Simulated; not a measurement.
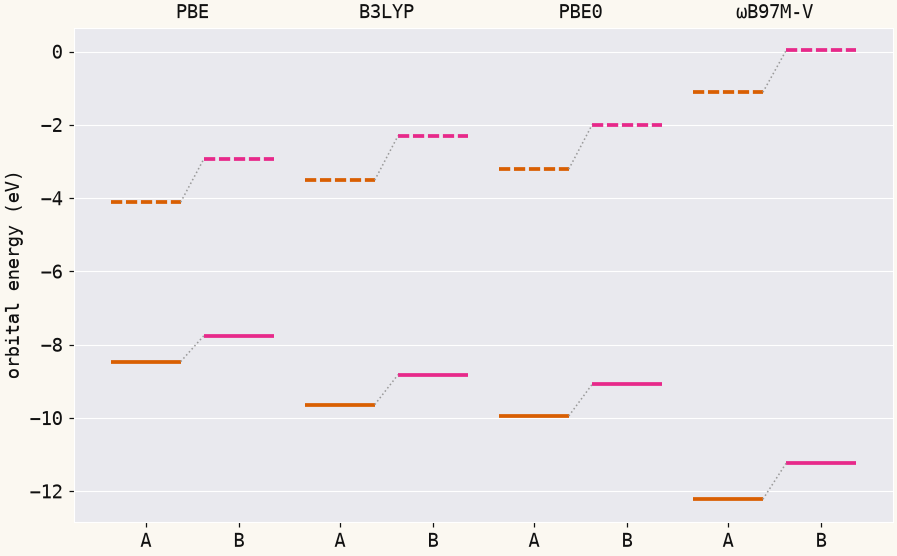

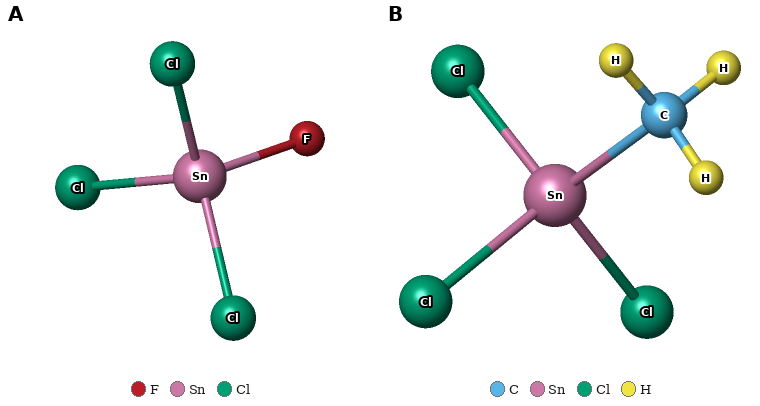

One change: A, SnCl₃F (SMILES [F][Sn]([Cl])([Cl])[Cl]), becomes B, CH₃Cl₃Sn (SMILES [CH3][Sn]([Cl])([Cl])[Cl]). F on Sn is replaced by CH₃. HOMO (solid) and LUMO (dashed) computed in def2-TZVPP at PBE0-D4/def2-TZVP geometries, both minima by their frequencies, gas phase. Empty levels above zero depend strongly on the basis.

Question: What does the change do to HOMO and LUMO?

Answer: PBE: the HOMO rises by 0.71 eV, the LUMO rises by 1.19 eV, and the separation goes from 4.35 to 4.83 eV. B3LYP: the HOMO rises by 0.82 eV, the LUMO rises by 1.21 eV, and the separation goes from 6.13 to 6.52 eV. PBE0: the HOMO rises by 0.86 eV, the LUMO rises by 1.21 eV, and the separation goes from 6.74 to 7.08 eV. ωB97M-V: the HOMO rises by 0.99 eV, the LUMO rises by 1.14 eV, and the separation goes from 11.11 to 11.27 eV.

Question: Do the functionals agree on the effect?

Answer: They agree on the direction for both levels; the HOMO shift lies between 0.71 and 0.99 eV and the LUMO shift between 1.14 and 1.21 eV, while the separations themselves differ by up to 6.8 eV between functionals.

Known limits of this run: core potentials past krypton; spin-orbit coupling is left out, and with Sn it can shift these values.
